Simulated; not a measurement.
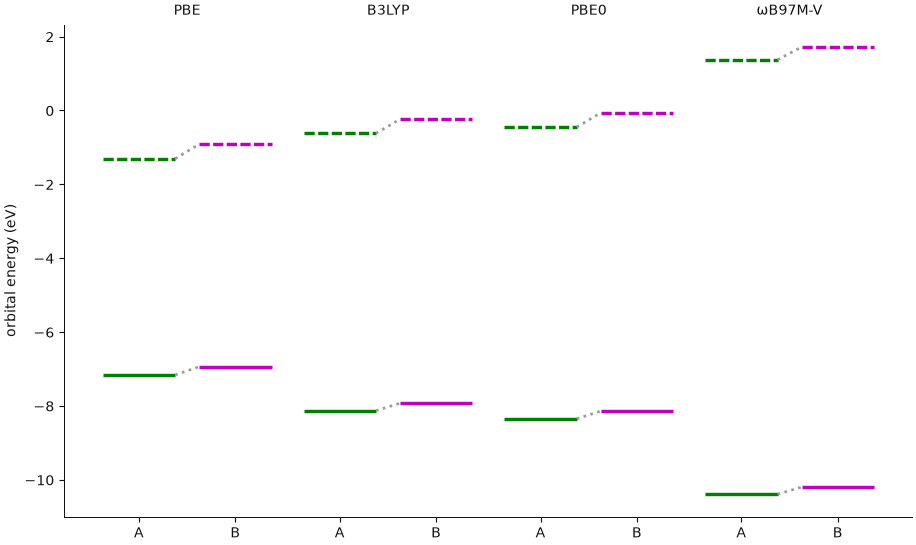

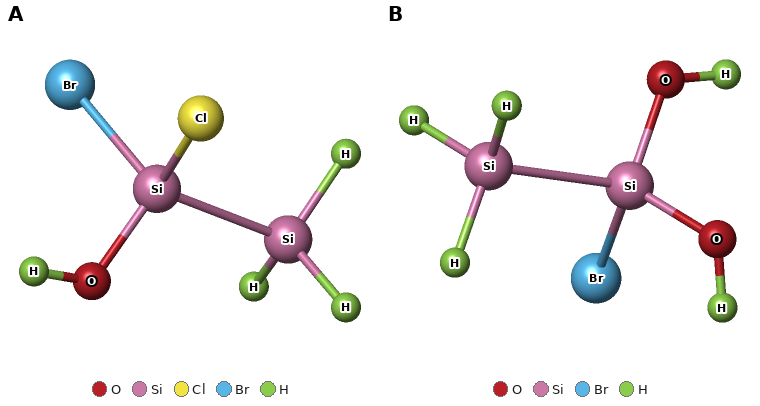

One change: A, Si₂H₄OBrCl (SMILES O[Si@]([SiH3])(Cl)Br), becomes B, Si₂H₅O₂Br (SMILES O[Si](O)([SiH3])Br). Cl on Si is replaced by OH. HOMO (solid) and LUMO (dashed) computed in def2-TZVPP at PBE0-D4/def2-TZVP geometries, both minima by their frequencies, gas phase. Empty levels above zero depend strongly on the basis.

What does the change do to HOMO and LUMO?

PBE: the HOMO rises by 0.22 eV, the LUMO rises by 0.39 eV, and the separation goes from 5.86 to 6.02 eV. B3LYP: the HOMO rises by 0.20 eV, the LUMO rises by 0.38 eV, and the separation goes from 7.51 to 7.69 eV. PBE0: the HOMO rises by 0.21 eV, the LUMO rises by 0.39 eV, and the separation goes from 7.90 to 8.08 eV. ωB97M-V: the HOMO rises by 0.20 eV, the LUMO rises by 0.35 eV, and the separation goes from 11.76 to 11.92 eV.

Do the functionals agree on the effect?

They agree on the direction for both levels; the HOMO shift lies between 0.20 and 0.22 eV and the LUMO shift between 0.35 and 0.39 eV, while the separations themselves differ by up to 5.9 eV between functionals.
